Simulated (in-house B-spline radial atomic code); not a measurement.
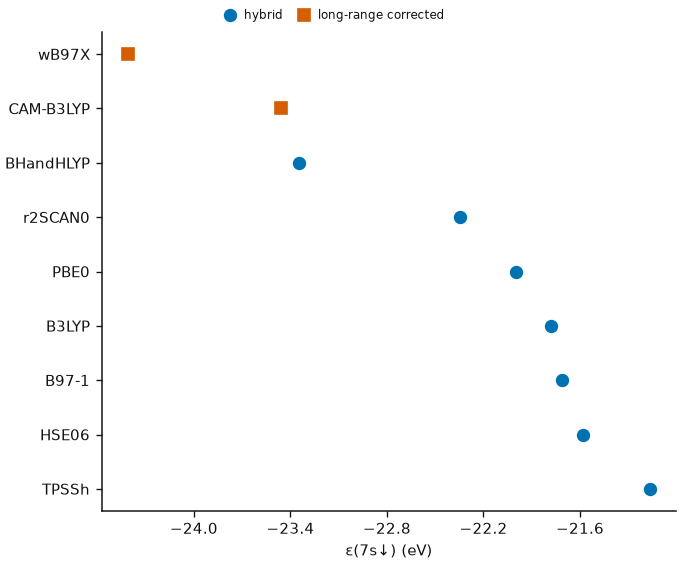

The neutral livermorium atom in the configuration [Rn] 5f14 6d10 7s2 7p4 (high spin). All runs are scalar-relativistic, spin-polarised and spherical, computed with an in-house B-spline radial code (spin-free X2C). The plot shows the eigenvalue (eV) of the 7s down orbital by 9 methods.

### How much do the methods differ, and in which order?

The deepest is wB97X (−24.4) and the shallowest TPSSh (−21.2), a spread of 3.24 eV. In order (eV): wB97X (−24.4), CAM-B3LYP (−23.5), BHandHLYP (−23.3), r2SCAN0 (−22.3), PBE0 (−22.0), B3LYP (−21.8), B97-1 (−21.7), HSE06 (−21.6), TPSSh (−21.2).

Run times: 9 timed runs behind this took 1.3 to 9.8 s of wall time each (median 1.7 s), on one thread (processor not recorded).
